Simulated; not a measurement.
## Run report: C$_{2}$H$_{6}$OSi, single-point calculation

The run: single-point calculation of C$_{2}$H$_{6}$OSi, SMILES C1OC[SiH2]1. Method and program: RKS PBE0, rpa/def2-mTZVPP.

The geometry comes from this level: PBE0-D4/def2-TZVP.

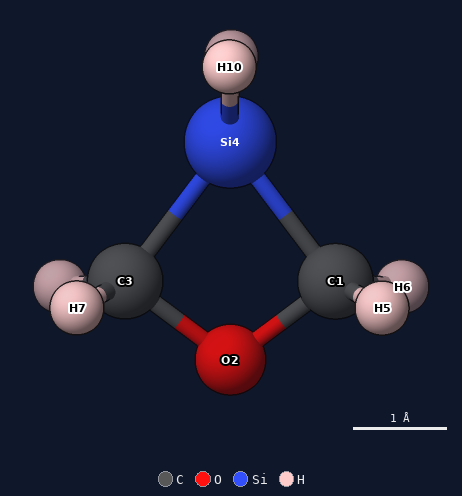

**Figure 1.** The structure as given in the input (ball-and-stick view, seen on its broad side; atoms are numbered from 1 in the order of the input). Bond lengths as drawn: C–H 1.09 to 1.10 Å, C–O 1.44 Å, C–Si 1.89 Å and H–Si 1.49 Å.

## Input
```yaml
crystal:
  periodic: [false, false, false]
  atoms:
    - {symbol: C, position_ang: [-0.888419, 0.568438, -0.621282]}
    - {symbol: O, position_ang: [-0.853771, -0.872697, -0.575070]}
    - {symbol: C, position_ang: [0.375162, -1.176245, 0.116167]}
    - {symbol: Si, position_ang: [0.589422, 0.651785, 0.558781]}
    - {symbol: H, position_ang: [-0.714324, 0.934732, -1.639585]}
    - {symbol: H, position_ang: [-1.857564, 0.940394, -0.279105]}
    - {symbol: H, position_ang: [1.119586, -1.597453, -0.569280]}
    - {symbol: H, position_ang: [0.196274, -1.895442, 0.919556]}
    - {symbol: H, position_ang: [0.293266, 1.032383, 1.966327]}
    - {symbol: H, position_ang: [1.823567, 1.362904, 0.126290]}
basis:
  gaussian: {orbitals: def2-mTZVPP}
hamiltonian: {xc: {name: PBE0}}
correlation: {method: rpa}
multiplicity: 3
```

Launch command:
```bash
dft run in.yaml --threads 2 --pin off --events-out ev --progress --plain --max-ram 4352MiB
```

## Output
```
Error: YAML parse error: error: line 18 column 1: unknown field `multiplicity`, expected one of crystal, accuracy, basis, kpoints, hamiltonian, magnetization, projection, total_charge, correlation, batch, efield, external_charges, scf, relax, neb, saddle, md, ramp, phonons, dielectric, real_time, elastic, magnetic_configurations, gw, evaluate, workflow, output, checkpoint, execution
  --> <input>:18:1
   |
16 | hamiltonian: {xc: {name: PBE0}}
17 | correlation: {method: rpa}
18 | multiplicity: 3
   | ^ unknown field `multiplicity`, expected one of crystal, accuracy, basis, kpoints, hamiltonian, magnetization, projection, total_charge, correlation, batch, efield, external_charges, scf, relax, neb, saddle, md, ramp, phonons, dielectric, real_time, elastic, magnetic_configurations, gw, evaluate, workflow, output, checkpoint, execution
```

## What the run reported

| quantity | value |
| --- | --- |
| outcome | refused by the program |
| hardware | 2 threads of Arm Neoverse V1, 23 GiB of memory available, shared host |

## Diagnosis

A setting was made wrong on purpose: key. The program refused the input: “YAML parse error: error: line 18 column 1: unknown field `multiplicity`, expected one of crystal, accuracy, basis, kpoints, hamiltonian, magnetization, projection, total_charge, correlation, batch, efield, external_charges, scf, relax, neb, saddle, md, ramp, phonons, dielectric, real_time, elastic, …”

The run behind this (10 atoms in its input) lasted 0.05 s of wall time on 2 threads of Arm Neoverse V1. The machine was shared with other jobs. The program was a development build.
